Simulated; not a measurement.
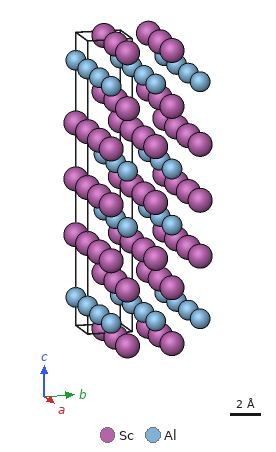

This is the input geometry for a relaxation of a crystal of Sc3Al2 (a generated structure, set up in I4/mmm). The picture is a spheres-only view of the conventional cell (2 times the calculation's cell), repeated 3 × 2 × 1 with one cell outlined, seen slightly off an axis. Lengths and directions refer to the drawn axes.

Method: DFT PBE, scalar-relativistic, plane waves, PAW.

The input:
```yaml
crystal:
  lattice:
    - [-1.5813301, 1.5813301, 10.2762448]
    - [1.5813301, -1.5813301, 10.2762448]
    - [1.5813301, 1.5813301, -10.2762448]
  atoms:
    - { symbol: Sc, position: [0.690731, 0.690731, 0.0] }
    - { symbol: Sc, position: [0.5, 0.5, 0.0] }
    - { symbol: Sc, position: [0.309269, 0.309269, 0.0] }
    - { symbol: Al, position: [0.095679, 0.095679, 0.0] }
    - { symbol: Al, position: [0.904321, 0.904321, 0.0] }
basis:
  ecutwfc: 420
kpoints:
  mp_grid: { grid: [16, 16, 16] }
hamiltonian:
  xc: pbe
scf:
  occupations: { method: fermi_dirac, width: 0.15 }
output:
  forces: true
  stress: true
  eigenvalues: true
relax:
  adjacent_minimum: "off"
  f_tol: 0.001
  max_steps: 60
  cell: { stress_tol: 0.01 }
```

Run as
```bash
dft run input.yaml --threads 1 --pin off --max-ram 3072MiB --backend cpu --events-out ev --progress --plain --runs-dir out
```

### Predict the outcome.

Over 5 accepted moves (6 points after the start) the energy falls by 0.2 meV per atom. The largest force component goes from 0.015 to 0.0002 eV/Å. Pressure: 0.21 GPa at the start and 0.00 GPa at the end. The SCF was repeated once at an unchanged geometry on a basis and grid sized afresh for the cell, which shifted the energy by less than 0.05 meV per atom at most. No atom moves by more than 0.005 Å relative to the cell. The volume changes by +0.3 %, with a = b 3.163 → 3.153 Å (−0.3 %), c 20.552 → 20.736 Å (+0.9 %). Some distances before and after: Sc1–Sc3 3.307 → 3.317 Å, Sc1–Sc1 3.163 → 3.153 Å, Sc1–Al4 2.969 → 2.977 Å, Sc2–Al4 2.978 → 2.984 Å. The space group stays I4/mmm (No. 139). Cost: 5.2 min on 1 thread of Intel(R) Xeon(R) Platinum 8375C CPU @ 2.90GHz (Ice Lake), with other jobs on the host, peak memory 0.96 GiB.

History of the run:

```tsv
step	E − E(0), meV/atom	largest force component, eV/Å	pressure, GPa	volume, Å³/atom	note
0	0.00	0.0147	0.21	20.557	
1	-0.06	0.0023	-0.13	20.655	
2	-0.11	0.0062	-0.05	20.629	
3	-0.15	0.0021	0.02	20.608	
4	-0.15	0.0025	0.01	20.610	
5	-0.14	0.0002	0.00	20.614	
6	-0.16	0.0002	0.00	20.614	same geometry, new basis
```

Final geometry:

```xyz
5
Lattice="-1.5765 1.5765 10.3681 1.5765 -1.5765 10.3681 1.5765 1.5765 -10.3681" Properties=species:S:1:pos:R:3 pbc="T T T"
Sc    0.0000    0.0000   14.3240
Sc    0.0000    0.0000   10.3681
Sc    0.0000    0.0000    6.4122
Al    0.0000    0.0000    1.9834
Al    0.0000    0.0000   18.7528
```

After the run, drawn alike:

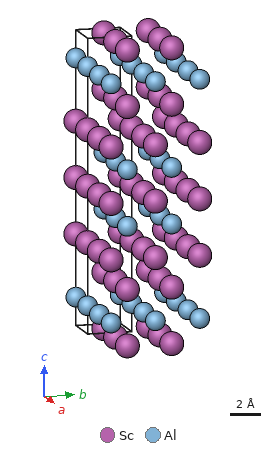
